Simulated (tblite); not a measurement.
Geometry relaxation, with input and output: C3H7NO2Si (part 1 of 4)

- system: C3H7NO2Si
- method: GFN2-xTB geometry optimisation, gas phase (tblite 0.8.0)

It belongs to a series of runs on one base structure; here: terminal C group replaced by H.

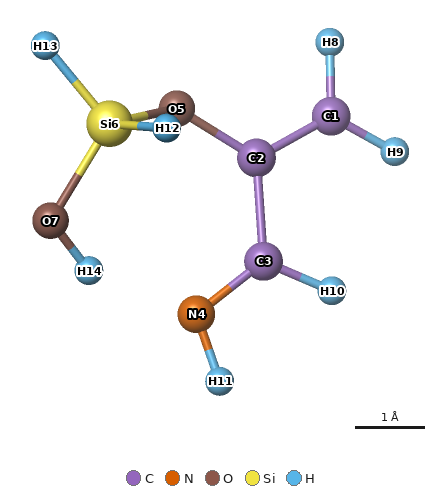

The input geometry (ball-and-stick view, seen at a tilt; atoms are numbered from 1 in the order of the input).

## The input
```
{"job": {"kind": "relax", "xc": "GFN2-xTB", "basis": "xTB"}, "charge": 0, "multiplicity": 1}
C      0.378700     2.183500    -0.517600
C      0.191500     0.873500    -0.359100
C      1.356900     0.104800     0.232800
N      1.418200    -1.171500     0.328200
O     -0.970800     0.274500    -0.799600
Si    -1.779200    -0.905500     0.035400
O     -0.959100    -2.340400    -0.059200
H     -0.407300     2.788100    -0.969500
H      1.279200     2.702600    -0.218400
H      2.198400     0.718200     0.576000
H      2.322800    -1.433200     0.753000
H     -1.904300    -0.509800     1.462700
H     -3.138200    -1.076500    -0.516200
H      0.012600    -2.208800     0.029400
```

The first line tells a small driver script what to run in tblite; the rest is the geometry in Å.

Launched with:
```bash
OMP_NUM_THREADS=1 python <driver script> task.json out
```

## Log
```
step      E/eV     max force
  0    -620.72203    1.519
  1    -620.82851    1.054
  2    -620.87482    0.742
  3    -620.90694    0.504
  4    -620.93422    0.486
  5    -620.94856    0.370
  6    -620.96826    0.424
  7    -620.98259    0.312
  8    -620.99201    0.310
  9    -620.99963    0.257
 10    -621.00623    0.220
 11    -621.01213    0.181
 12    -621.01829    0.246
 13    -621.02483    0.235
 14    -621.03110    0.234
 15    -621.03531    0.143
 16    -621.03735    0.104
 17    -621.03888    0.112
 18    -621.04063    0.118
 19    -621.04252    0.129
 20    -621.04431    0.147
 21    -621.04571    0.116
 22    -621.04676    0.092
 23    -621.04767    0.097
 24    -621.04852    0.079
 25    -621.04929    0.077
 26    -621.04998    0.073
 27    -621.05058    0.068
 28    -621.05108    0.052
 29    -621.05147    0.046
 30    -621.05181    0.043
 31    -621.05216    0.050
 32    -621.05260    0.062
 33    -621.05310    0.059
 34    -621.05357    0.058
 35    -621.05389    0.048
 36    -621.05412    0.040
 37    -621.05436    0.037
 38    -621.05466    0.047
 39    -621.05500    0.053
 40    -621.05532    0.049
 41    -621.05558    0.044
 42    -621.05578    0.033
 43    -621.05595    0.031
 44    -621.05613    0.040
 45    -621.05635    0.044
 46    -621.05660    0.043
 47    -621.05682    0.040
 48    -621.05695    0.025
 49    -621.05704    0.025
 50    -621.05712    0.025
 51    -621.05720    0.032
 52    -621.05728    0.025
 53    -621.05734    0.015
 54    -621.05738    0.017
 55    -621.05741    0.021
 56    -621.05745    0.021
 57    -621.05748    0.012
 58    -621.05750    0.009
```

## Trajectory as extended XYZ (Å, eV, eV/Å), 57 of the 59 frames kept, from step=0 to step=58
```
14
Properties=species:S:1:pos:R:3:forces:R:3 step=0 energy=-620.72203
C     0.3787    2.1835   -0.5176   -0.4210   0.5800  -0.2400
C     0.1915    0.8735   -0.3591    0.4500  -1.0310   0.0310
C     1.3569    0.1048    0.2328   -1.0970  -0.6020  -0.4210
N     1.4182   -1.1715    0.3282    0.7200   1.2740   0.2430
O    -0.9708    0.2745   -0.7996    1.1820   0.3260   0.8970
Si   -1.7792   -0.9055    0.0354   -0.0180  -1.2920   0.3130
O    -0.9591   -2.3404   -0.0592   -0.4500   1.1710   0.0660
H    -0.4073    2.7881   -0.9695    0.3150  -0.1960   0.1840
H     1.2792    2.7026   -0.2184   -0.2000  -0.2320  -0.0650
H     2.1984    0.7182    0.5760   -0.3520   0.2660  -0.1940
H     2.3228   -1.4332    0.7530   -0.5970  -0.3330  -0.2670
H    -1.9043   -0.5098    1.4627    0.1340   0.0370  -0.3210
H    -3.1382   -1.0765   -0.5162    0.6760   0.1870  -0.1390
H     0.0126   -2.2088    0.0294   -0.3420  -0.1540  -0.0870
14
Properties=species:S:1:pos:R:3:forces:R:3 step=1 energy=-620.82851
C     0.3727    2.1918   -0.5211   -0.0360  -0.7340   0.1420
C     0.1979    0.8587   -0.3587    0.4280   0.4240  -0.1120
C     1.3412    0.0961    0.2268   -0.1760   1.0310  -0.1340
N     1.4285   -1.1533    0.3317    0.0520  -0.4810   0.0600
O    -0.9540    0.2791   -0.7868    0.4300  -0.2570   0.7960
Si   -1.7795   -0.9240    0.0398   -0.0590  -0.2070   0.1970
O    -0.9655   -2.3237   -0.0583   -0.0740   0.3760   0.0100
H    -0.4028    2.7853   -0.9669   -0.0440   0.0290  -0.0070
H     1.2763    2.6993   -0.2193   -0.1470  -0.1600  -0.0660
H     2.1934    0.7220    0.5732   -0.6000   0.1900  -0.2990
H     2.3143   -1.4380    0.7492   -0.1860  -0.2900  -0.0770
H    -1.9024   -0.5092    1.4581    0.1080   0.0290  -0.2450
H    -3.1286   -1.0738   -0.5182    0.5420   0.1500  -0.1930
H     0.0077   -2.2110    0.0282   -0.2380  -0.1010  -0.0720
14
Properties=species:S:1:pos:R:3:forces:R:3 step=2 energy=-620.87482
C     0.3696    2.1834   -0.5202    0.1390   0.0060   0.0570
C     0.2075    0.8594   -0.3603    0.0290   0.0670  -0.0480
C     1.3318    0.1092    0.2221    0.4040  -0.2130   0.1570
N     1.4337   -1.1533    0.3342   -0.5520   0.3860  -0.2540
O    -0.9399    0.2770   -0.7685    0.0340  -0.4310   0.6030
Si   -1.7805   -0.9351    0.0449   -0.0560   0.5390   0.1620
O    -0.9694   -2.3105   -0.0577    0.1130  -0.3110  -0.0430
H    -0.4016    2.7846   -0.9659   -0.0530  -0.0300   0.0060
H     1.2727    2.6953   -0.2208   -0.1420  -0.1590  -0.0760
H     2.1815    0.7267    0.5672   -0.4490   0.2860  -0.2370
H     2.3077   -1.4447    0.7463    0.1710  -0.2500   0.0920
H    -1.8999   -0.5085    1.4523    0.0670   0.0410  -0.1060
H    -3.1157   -1.0703   -0.5222    0.3600   0.1210  -0.2600
H     0.0018   -2.2135    0.0265   -0.0670  -0.0510  -0.0520
14
Properties=species:S:1:pos:R:3:forces:R:3 step=3 energy=-620.90694
C     0.3699    2.1801   -0.5191    0.0070   0.2070  -0.0600
C     0.2131    0.8597   -0.3618   -0.0630  -0.0840   0.0630
C     1.3326    0.1114    0.2219    0.3090  -0.0340   0.0770
N     1.4281   -1.1458    0.3315   -0.1820  -0.0940  -0.0680
O    -0.9313    0.2693   -0.7492   -0.1110  -0.3350   0.3600
Si   -1.7820   -0.9332    0.0503    0.1170   0.4390   0.1250
O    -0.9700   -2.3080   -0.0581   -0.0390  -0.3850  -0.0420
H    -0.4015    2.7836   -0.9651   -0.0310  -0.0660   0.0300
H     1.2685    2.6906   -0.2228    0.0130  -0.0700  -0.0380
H     2.1683    0.7338    0.5603   -0.1710   0.3840  -0.1190
H     2.3066   -1.4523    0.7462   -0.1380  -0.1100  -0.0470
H    -1.8974   -0.5075    1.4474    0.0280   0.0720   0.0730
H    -3.1031   -1.0664   -0.5284    0.2050   0.1100  -0.3120
H    -0.0025   -2.2157    0.0247    0.0550  -0.0330  -0.0430
14
Properties=species:S:1:pos:R:3:forces:R:3 step=4 energy=-620.93422
C     0.3688    2.1812   -0.5200   -0.0850  -0.1260  -0.0620
C     0.2185    0.8570   -0.3616   -0.1020   0.1270   0.1260
C     1.3370    0.1159    0.2219    0.0750  -0.2720  -0.0270
N     1.4223   -1.1428    0.3292   -0.0010  -0.0320  -0.0020
O    -0.9232    0.2553   -0.7207   -0.0780  -0.0040  -0.0070
Si   -1.7801   -0.9253    0.0588    0.2080  -0.1090   0.0950
O    -0.9731   -2.3111   -0.0592   -0.1520  -0.2290   0.0040
H    -0.4016    2.7808   -0.9633   -0.1230   0.0060  -0.0140
H     1.2649    2.6843   -0.2256    0.1830   0.0550  -0.0060
H     2.1513    0.7501    0.5507    0.1960   0.4430   0.0330
H     2.2995   -1.4624    0.7436   -0.2150  -0.0470  -0.0780
H    -1.8942   -0.5047    1.4441   -0.0210   0.1120   0.3110
H    -3.0850   -1.0598   -0.5419    0.0850   0.1140  -0.3320
H    -0.0059   -2.2190    0.0219    0.0310  -0.0400  -0.0430
14
Properties=species:S:1:pos:R:3:forces:R:3 step=5 energy=-620.94856
C     0.3670    2.1780   -0.5211   -0.0020   0.1510  -0.0710
C     0.2201    0.8588   -0.3596   -0.1120  -0.1650   0.1800
C     1.3404    0.1137    0.2213    0.0190   0.1120  -0.0580
N     1.4187   -1.1410    0.3276    0.0620  -0.2080   0.0300
O    -0.9197    0.2481   -0.7057   -0.0230   0.1770  -0.1730
Si   -1.7760   -0.9238    0.0650    0.0930  -0.3030   0.1100
O    -0.9771   -2.3159   -0.0596   -0.0590  -0.1740   0.0370
H    -0.4040    2.7797   -0.9628   -0.1040  -0.0140   0.0020
H     1.2659    2.6819   -0.2272    0.1120   0.0300  -0.0410
H     2.1454    0.7660    0.5461    0.2210   0.2930   0.0450
H     2.2928   -1.4688    0.7412   -0.1920  -0.0510  -0.0670
H    -1.8928   -0.5014    1.4474   -0.0370   0.0990   0.3510
H    -3.0736   -1.0543   -0.5545    0.0920   0.1200  -0.2950
H    -0.0077   -2.2214    0.0196   -0.0710  -0.0670  -0.0510
14
Properties=species:S:1:pos:R:3:forces:R:3 step=6 energy=-620.96826
C     0.3656    2.1780   -0.5237    0.0070   0.0110  -0.0180
C     0.2201    0.8567   -0.3532    0.0190   0.0260   0.1490
C     1.3466    0.1143    0.2199   -0.0230   0.2220  -0.0230
N     1.4130   -1.1419    0.3252    0.0910   0.0150   0.0260
O    -0.9147    0.2413   -0.6871   -0.0770   0.2330  -0.2970
Si   -1.7695   -0.9270    0.0765   -0.0690  -0.4000   0.1240
O    -0.9826   -2.3267   -0.0594   -0.0090  -0.0950   0.0790
H    -0.4095    2.7777   -0.9620   -0.0730  -0.0190   0.0150
H     1.2685    2.6784   -0.2307    0.0570   0.0380  -0.0750
H     2.1399    0.7936    0.5397    0.1870  -0.0050   0.0290
H     2.2808   -1.4797    0.7371   -0.0890  -0.0800  -0.0280
H    -1.8915   -0.4948    1.4587   -0.0450   0.0380   0.2840
H    -3.0548   -1.0439   -0.5784    0.1280   0.1210  -0.2110
H    -0.0125   -2.2265    0.0152   -0.1040  -0.1050  -0.0530
14
Properties=species:S:1:pos:R:3:forces:R:3 step=7 energy=-620.98259
C     0.3647    2.1773   -0.5259    0.0440   0.0910   0.0170
C     0.2202    0.8576   -0.3456   -0.0070  -0.0110   0.0550
C     1.3521    0.1166    0.2191   -0.0350   0.3090   0.0290
N     1.4094   -1.1405    0.3233    0.0680   0.1550   0.0140
O    -0.9140    0.2399   -0.6794   -0.0930   0.1350  -0.1910
Si   -1.7658   -0.9356    0.0874   -0.1130  -0.1990   0.0890
O    -0.9869   -2.3383   -0.0577    0.0170  -0.0570   0.1070
H    -0.4153    2.7759   -0.9611   -0.0130  -0.0470   0.0380
H     1.2719    2.6768   -0.2349   -0.0340   0.0230  -0.1110
H     2.1398    0.8144    0.5356    0.1210  -0.2350   0.0010
H     2.2705   -1.4894    0.7337    0.0070  -0.0940   0.0020
H    -1.8914   -0.4891    1.4731   -0.0370  -0.0450   0.1290
H    -3.0384   -1.0337   -0.6008    0.1550   0.1070  -0.1290
H    -0.0175   -2.2324    0.0109   -0.0800  -0.1320  -0.0500
14
Properties=species:S:1:pos:R:3:forces:R:3 step=8 energy=-620.99201
C     0.3648    2.1784   -0.5271    0.0060   0.0320   0.0360
C     0.2192    0.8584   -0.3396   -0.0520   0.0580  -0.0450
C     1.3556    0.1224    0.2194   -0.0480   0.1900   0.0630
N     1.4080   -1.1363    0.3222    0.0380   0.2270   0.0100
O    -0.9161    0.2409   -0.6779   -0.0730   0.0170  -0.0280
Si   -1.7648   -0.9436    0.0961   -0.0710   0.0170   0.0370
O    -0.9898   -2.3478   -0.0546    0.0000  -0.0210   0.1220
H    -0.4195    2.7739   -0.9599    0.0140  -0.0420   0.0400
H     1.2740    2.6765   -0.2396   -0.0480   0.0370  -0.1130
H     2.1428    0.8241    0.5332    0.1030  -0.2920  -0.0040
H     2.2640   -1.4974    0.7315    0.0410  -0.0610   0.0020
H    -1.8922   -0.4862    1.4853   -0.0280  -0.1090   0.0000
H    -3.0250   -1.0250   -0.6183    0.1500   0.0860  -0.0760
H    -0.0216   -2.2387    0.0072   -0.0300  -0.1400  -0.0430
14
Properties=species:S:1:pos:R:3:forces:R:3 step=9 energy=-620.99963
C     0.3646    2.1796   -0.5275   -0.0320   0.0200   0.0330
C     0.2169    0.8605   -0.3359   -0.0720   0.0620  -0.0900
C     1.3571    0.1299    0.2208   -0.0450   0.0520   0.0690
N     1.4081   -1.1290    0.3218   -0.0100   0.1590   0.0120
O    -0.9193    0.2421   -0.6775   -0.0310  -0.0640   0.1130
Si   -1.7648   -0.9495    0.1033    0.0080   0.1630  -0.0120
O    -0.9924   -2.3558   -0.0497   -0.0290   0.0200   0.1280
H    -0.4226    2.7716   -0.9582    0.0090  -0.0120   0.0250
H     1.2751    2.6773   -0.2455   -0.0440   0.0460  -0.1020
H     2.1480    0.8262    0.5316    0.1050  -0.2350   0.0030
H     2.2592   -1.5043    0.7296    0.0370   0.0070  -0.0140
H    -1.8935   -0.4862    1.4951   -0.0220  -0.1480  -0.0840
H    -3.0121   -1.0165   -0.6335    0.1170   0.0650  -0.0470
H    -0.0251   -2.2464    0.0034    0.0110  -0.1360  -0.0330
14
Properties=species:S:1:pos:R:3:forces:R:3 step=10 energy=-621.00623
C     0.3637    2.1812   -0.5272   -0.0660   0.0090   0.0140
C     0.2138    0.8632   -0.3343   -0.0380   0.0550  -0.0720
C     1.3570    0.1382    0.2231   -0.0210  -0.0780   0.0510
N     1.4083   -1.1203    0.3219   -0.0640   0.0180   0.0170
O    -0.9223    0.2424   -0.6751    0.0170  -0.0800   0.1790
Si   -1.7645   -0.9523    0.1094    0.0720   0.2020  -0.0470
O    -0.9954   -2.3617   -0.0427   -0.0410   0.0530   0.1250
H    -0.4252    2.7694   -0.9563   -0.0240   0.0380  -0.0030
H     1.2752    2.6790   -0.2527   -0.0250   0.0530  -0.0820
H     2.1549    0.8235    0.5304    0.1100  -0.1220   0.0150
H     2.2555   -1.5101    0.7275    0.0130   0.0890  -0.0340
H    -1.8950   -0.4892    1.5021   -0.0250  -0.1590  -0.1100
H    -2.9984   -1.0078   -0.6478    0.0680   0.0460  -0.0330
H    -0.0282   -2.2560   -0.0005    0.0230  -0.1240  -0.0220
14
Properties=species:S:1:pos:R:3:forces:R:3 step=11 energy=-621.01213
C     0.3615    2.1831   -0.5268   -0.0740   0.0180  -0.0110
C     0.2110    0.8661   -0.3339    0.0320   0.0300  -0.0050
C     1.3562    0.1450    0.2259    0.0190  -0.1510   0.0180
N     1.4075   -1.1127    0.3225   -0.1090  -0.1210   0.0180
O    -0.9241    0.2417   -0.6694    0.0670  -0.0310   0.1640
Si   -1.7633   -0.9519    0.1141    0.0930   0.1430  -0.0620
O    -0.9988   -2.3654   -0.0338   -0.0370   0.0630   0.1120
H    -0.4281    2.7683   -0.9546   -0.0640   0.0830  -0.0300
H     1.2746    2.6814   -0.2608   -0.0110   0.0530  -0.0620
H     2.1630    0.8185    0.5295    0.0950  -0.0170   0.0210
H     2.2522   -1.5135    0.7248   -0.0080   0.1480  -0.0440
H    -1.8969   -0.4950    1.5061   -0.0350  -0.1440  -0.0830
H    -2.9845   -0.9990   -0.6612    0.0210   0.0330  -0.0270
H    -0.0310   -2.2671   -0.0046    0.0100  -0.1060  -0.0080
14
Properties=species:S:1:pos:R:3:forces:R:3 step=12 energy=-621.01829
C     0.3580    2.1858   -0.5265   -0.0560   0.0340  -0.0360
C     0.2092    0.8695   -0.3334    0.1140   0.0120   0.0810
C     1.3558    0.1500    0.2291    0.0630  -0.1640  -0.0230
N     1.4045   -1.1072    0.3235   -0.1300  -0.2080   0.0150
O    -0.9243    0.2407   -0.6605    0.1160   0.0590   0.0890
Si   -1.7607   -0.9494    0.1180    0.0650   0.0220  -0.0630
O    -1.0028   -2.3677   -0.0222   -0.0160   0.0440   0.0860
H    -0.4323    2.7688   -0.9534   -0.0920   0.1060  -0.0450
H     1.2733    2.6848   -0.2707   -0.0090   0.0480  -0.0460
H     2.1728    0.8125    0.5287    0.0520   0.0490   0.0140
H     2.2488   -1.5142    0.7212   -0.0180   0.1690  -0.0410
H    -1.8997   -0.5041    1.5086   -0.0500  -0.1110  -0.0210
H    -2.9694   -0.9890   -0.6756   -0.0190   0.0230  -0.0210
H    -0.0340   -2.2810   -0.0089   -0.0190  -0.0840   0.0090
14
Properties=species:S:1:pos:R:3:forces:R:3 step=13 energy=-621.02483
C     0.3533    2.1894   -0.5268   -0.0130   0.0540  -0.0530
C     0.2098    0.8735   -0.3313    0.1740   0.0120   0.1480
C     1.3566    0.1525    0.2321    0.0890  -0.1200  -0.0640
N     1.3985   -1.1047    0.3249   -0.1110  -0.2070   0.0110
O    -0.9222    0.2409   -0.6490    0.1440   0.1390  -0.0010
Si   -1.7570   -0.9461    0.1208    0.0080  -0.0990  -0.0530
O    -1.0072   -2.3694   -0.0080    0.0090  -0.0030   0.0470
H    -0.4386    2.7714   -0.9530   -0.0910   0.0910  -0.0400
H     1.2715    2.6895   -0.2825   -0.0160   0.0460  -0.0330
H     2.1841    0.8062    0.5280   -0.0140   0.0620  -0.0040
H     2.2451   -1.5118    0.7167   -0.0130   0.1370  -0.0230
H    -1.9037   -0.5162    1.5107   -0.0690  -0.0690   0.0480
H    -2.9532   -0.9778   -0.6914   -0.0470   0.0140  -0.0110
H    -0.0377   -2.2979   -0.0134   -0.0500  -0.0570   0.0280
14
Properties=species:S:1:pos:R:3:forces:R:3 step=15 energy=-621.03531
C     0.3456    2.1987   -0.5301    0.0710   0.0530  -0.0370
C     0.2188    0.8826   -0.3204    0.0980   0.0500   0.0920
C     1.3630    0.1508    0.2340    0.0410   0.0210  -0.0790
N     1.3834   -1.1080    0.3274    0.0250  -0.0060   0.0000
O    -0.9121    0.2475   -0.6293    0.0690   0.0800  -0.0310
Si   -1.7506   -0.9441    0.1229   -0.0350  -0.1010  -0.0260
O    -1.0145   -2.3747    0.0183   -0.0050  -0.0880  -0.0290
H    -0.4533    2.7792   -0.9535   -0.0110  -0.0200   0.0150
H     1.2675    2.7006   -0.3045   -0.0080   0.0820  -0.0160
H     2.2019    0.7972    0.5261   -0.0820  -0.0110  -0.0390
H     2.2388   -1.5021    0.7084    0.0170  -0.0200   0.0240
H    -1.9147   -0.5408    1.5172   -0.0860  -0.0250   0.0580
H    -2.9281   -0.9578   -0.7192   -0.0510  -0.0010   0.0140
H    -0.0464   -2.3296   -0.0193   -0.0430  -0.0160   0.0540
14
Properties=species:S:1:pos:R:3:forces:R:3 step=16 energy=-621.03735
C     0.3456    2.2017   -0.5318    0.0690   0.0330  -0.0180
C     0.2229    0.8857   -0.3159    0.0170   0.0460   0.0160
C     1.3657    0.1498    0.2324    0.0100   0.0380  -0.0500
N     1.3805   -1.1094    0.3278    0.0580   0.0490  -0.0060
O    -0.9084    0.2505   -0.6260    0.0220   0.0080   0.0170
Si   -1.7497   -0.9456    0.1225   -0.0110  -0.0300  -0.0150
O    -1.0161   -2.3781    0.0228   -0.0300  -0.0770  -0.0410
H    -0.4567    2.7805   -0.9534    0.0150  -0.0480   0.0290
H     1.2668    2.7048   -0.3091    0.0130   0.1020  -0.0120
H     2.2037    0.7960    0.5249   -0.0480  -0.0200  -0.0380
H     2.2378   -1.5002    0.7072    0.0220  -0.0530   0.0300
H    -1.9190   -0.5461    1.5199   -0.0790  -0.0310   0.0100
H    -2.9248   -0.9540   -0.7244   -0.0380  -0.0040   0.0220
H    -0.0489   -2.3361   -0.0191   -0.0200  -0.0130   0.0560
14
Properties=species:S:1:pos:R:3:forces:R:3 step=17 energy=-621.03888
C     0.3470    2.2042   -0.5332    0.0530   0.0120   0.0000
C     0.2258    0.8886   -0.3127   -0.0360   0.0270  -0.0430
C     1.3676    0.1497    0.2304   -0.0070   0.0300  -0.0150
N     1.3799   -1.1096    0.3279    0.0630   0.0610  -0.0120
O    -0.9056    0.2527   -0.6237   -0.0160  -0.0410   0.0580
Si   -1.7493   -0.9473    0.1218    0.0110   0.0210  -0.0050
O    -1.0178   -2.3818    0.0245   -0.0400  -0.0440  -0.0460
H    -0.4586    2.7804   -0.9528    0.0260  -0.0520   0.0310
H     1.2667    2.7096   -0.3120    0.0280   0.1080  -0.0110
H     2.2038    0.7952    0.5235    0.0020  -0.0030  -0.0300
H     2.2376   -1.5000    0.7071    0.0190  -0.0580   0.0270
H    -1.9233   -0.5500    1.5219   -0.0690  -0.0400  -0.0350
H    -2.9238   -0.9518   -0.7271   -0.0230  -0.0060   0.0270
H    -0.0509   -2.3403   -0.0177   -0.0120  -0.0150   0.0550
14
Properties=species:S:1:pos:R:3:forces:R:3 step=18 energy=-621.04063
C     0.3498    2.2073   -0.5349    0.0270  -0.0090   0.0180
C     0.2286    0.8921   -0.3099   -0.0610  -0.0050  -0.0880
C     1.3695    0.1503    0.2277   -0.0090   0.0100   0.0240
N     1.3807   -1.1088    0.3279    0.0490   0.0450  -0.0170
O    -0.9028    0.2546   -0.6202   -0.0490  -0.0670   0.0840
Si   -1.7487   -0.9492    0.1209    0.0240   0.0500   0.0070
O    -1.0203   -2.3866    0.0255   -0.0400   0.0040  -0.0490
H    -0.4602    2.7793   -0.9516    0.0260  -0.0400   0.0250
H     1.2672    2.7173   -0.3156    0.0340   0.0960  -0.0110
H     2.2041    0.7941    0.5212    0.0620   0.0330  -0.0190
H     2.2378   -1.5008    0.7076    0.0090  -0.0420   0.0160
H    -1.9296   -0.5553    1.5233   -0.0550  -0.0460  -0.0720
H    -2.9233   -0.9496   -0.7292   -0.0050  -0.0080   0.0310
H    -0.0535   -2.3452   -0.0149   -0.0110  -0.0200   0.0530
```

The GFN2-xTB geometry optimisation behind this (14 atoms in its input) needed 0.55 s on one thread of Arm Neoverse N1, with a peak memory of 0.18 GiB. The host was shared with other jobs, which can slow a run.
